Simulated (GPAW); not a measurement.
Run report: C₂F₂N, property calculation

- system: C₂F₂N, multiplicity 2
- method: SVWN5/plane waves, UKS, scalar-relativistic datasets (GPAW 26.7.0)

The geometry comes from this level: GFN2-xTB.

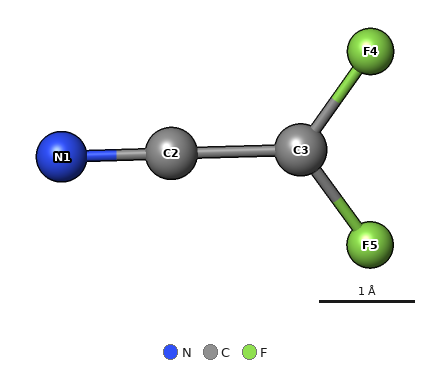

**Figure 1.** The structure (ball-and-stick view, seen at an oblique angle; atoms are numbered from 1 in the order of the input). Bond lengths as drawn: C–C 1.37 Å, C–F 1.32 Å and C–N 1.16 Å.

## Input (run.py)
```python
import numpy as np
from ase import Atoms
from ase.units import Debye
from gpaw import GPAW, PW, setup_paths
from gpaw.atom.configurations import parameters
from gpaw.atom.generator import Generator

atoms = Atoms(['N', 'C', 'C', 'F', 'F'],
    positions=[[  0.896410,  -0.882410,   1.606550],
               [  0.387400,  -0.383440,   0.692790],
               [ -0.211830,   0.208470,  -0.382750],
               [ -1.108750,  -0.386750,  -1.144440],
               [  0.036780,   1.444120,  -0.772140]])
atoms.set_cell([10.0, 10.0, 10.0])
atoms.center()
atoms.pbc = True
atoms.set_initial_magnetic_moments([1 / len(atoms)] * len(atoms))

for symbol in ['C', 'F', 'N']:
    Generator(symbol, xcname='LDA_X+LDA_C_VWN', scalarrel=True, nofiles=True, txt=None).run(**parameters[symbol])
setup_paths.insert(0, '.')

dft = GPAW(mode=PW(520),
           xc='LDA_X+LDA_C_VWN',
           occupations={'name': 'fermi-dirac', 'width': 0.0, 'fixmagmom': True},
           maxiter=150,
           symmetry='off',
           txt='molecule.txt')
atoms.calc = dft

energy = atoms.get_potential_energy()
print(f'Energy: {energy:.5f} eV')
forces = atoms.get_forces()
print('Forces (eV/Ang)')
for symbol, f in zip(atoms.symbols, forces):
    print(f'{symbol:2} {f[0]:9.4f} {f[1]:9.4f} {f[2]:9.4f}')
dipole = atoms.get_dipole_moment() / Debye
print(f'Dipole = {np.linalg.norm(dipole):.3f} D')
print('Moments:', atoms.get_magnetic_moments().round(3))

nsc = {}
for xc in ['M06-L', 'GGA_X_PBEINT+GGA_C_PBEINT', 'GGA_XC_XLYP', 'GGA_X_N12+GGA_C_N12', 'MGGA_X_MS2+GGA_C_REGTPSS', 'GGA_X_OPTX+GGA_C_LYP', 'WC', 'HCTH407']:
    nsc[xc] = energy + dft.get_xc_difference(xc)
    print(f'{xc:32} {nsc[xc]:12.4f} eV')
```

Hardware: 1 thread of Intel Xeon (Sapphire Rapids), 64 GiB of memory available, shared host.

Launched with:
```bash
python run.py
```

## Log
```
Energy: -33.66770 eV
Forces (eV/Ang)
N     0.7143   -0.6939    1.2851
C    -0.8012    0.7869   -1.4257
C    -0.3644    0.3756   -0.6566
F     0.4818    0.1878    0.4739
F    -0.0320   -0.6530    0.3075
Dipole = 2.123 D
Moments: [ 0.124 -0.024  0.229  0.066  0.066]
M06-L                                -96.0057 eV
GGA_X_PBEINT+GGA_C_PBEINT            -62.5135 eV
GGA_XC_XLYP                         -103.3608 eV
GGA_X_N12+GGA_C_N12                  -96.3593 eV
MGGA_X_MS2+GGA_C_REGTPSS             -99.0472 eV
GGA_X_OPTX+GGA_C_LYP                 -95.6784 eV
WC                                   -74.4109 eV
HCTH407                              -95.4637 eV
```

## Key numbers

- outcome: converged
- energy relative to the program's reference atoms: −33.6677 eV
- largest force: 1.815 eV/Å
- dipole moment: 2.12 D
- wall time: 31 s
- peak memory: 0.65 GiB

## Notes

The record of the run, not the program, notes: datasets made with stock radii, not tested.
